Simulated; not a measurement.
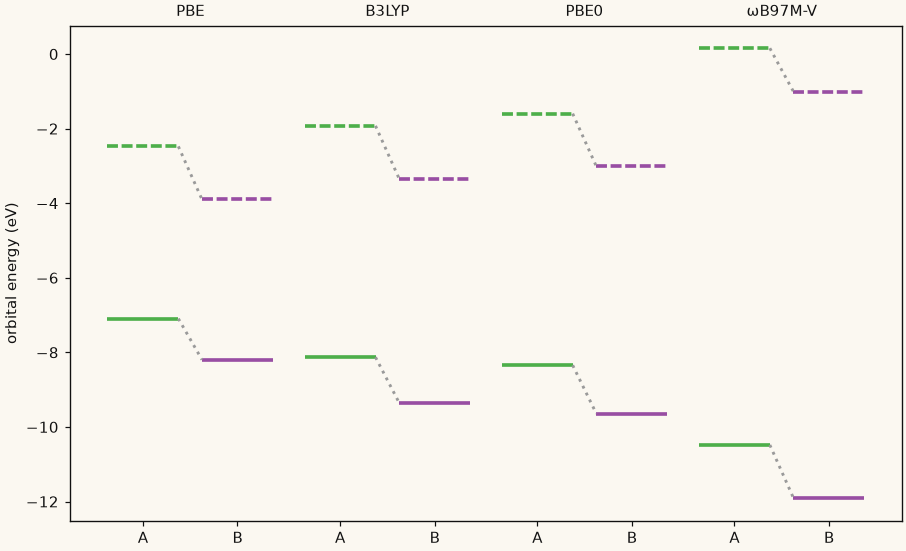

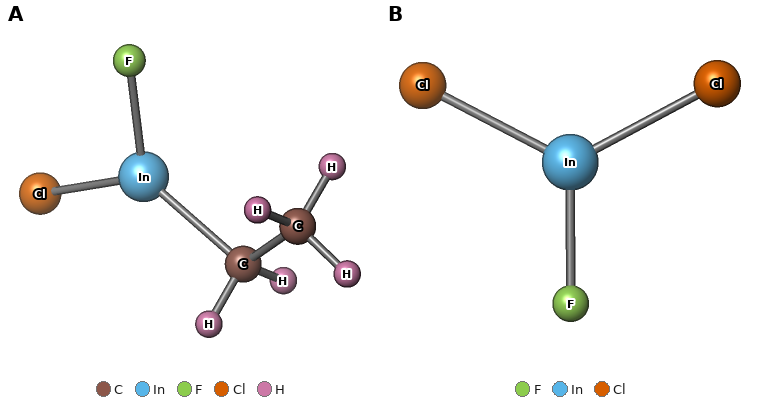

One change: A, C₂H₅ClFIn (SMILES C[CH2][In]([F])[Cl]), becomes B, InCl₂F (SMILES [F][In]([Cl])[Cl]). C₂H₅ on In is replaced by Cl. HOMO (solid) and LUMO (dashed) computed in def2-TZVPP at PBE0-D4/def2-TZVP geometries, both minima by their frequencies, gas phase. Empty levels above zero depend strongly on the basis.

Question: What does the change do to HOMO and LUMO?

Answer: PBE: the HOMO falls by 1.10 eV, the LUMO falls by 1.42 eV, and the separation goes from 4.62 to 4.30 eV. B3LYP: the HOMO falls by 1.22 eV, the LUMO falls by 1.42 eV, and the separation goes from 6.21 to 6.01 eV. PBE0: the HOMO falls by 1.30 eV, the LUMO falls by 1.41 eV, and the separation goes from 6.75 to 6.63 eV. ωB97M-V: the HOMO falls by 1.43 eV, the LUMO falls by 1.17 eV, and the separation goes from 10.64 to 10.90 eV.

Question: Do the functionals agree on the effect?

Answer: They agree on the direction for both levels; the HOMO shift lies between −1.43 and −1.10 eV and the LUMO shift between −1.42 and −1.17 eV, while the separations themselves differ by up to 6.6 eV between functionals.

Known limits of this run: core potentials past krypton; spin-orbit coupling is left out, and with In it can shift these values; one conformer of each flexible molecule.
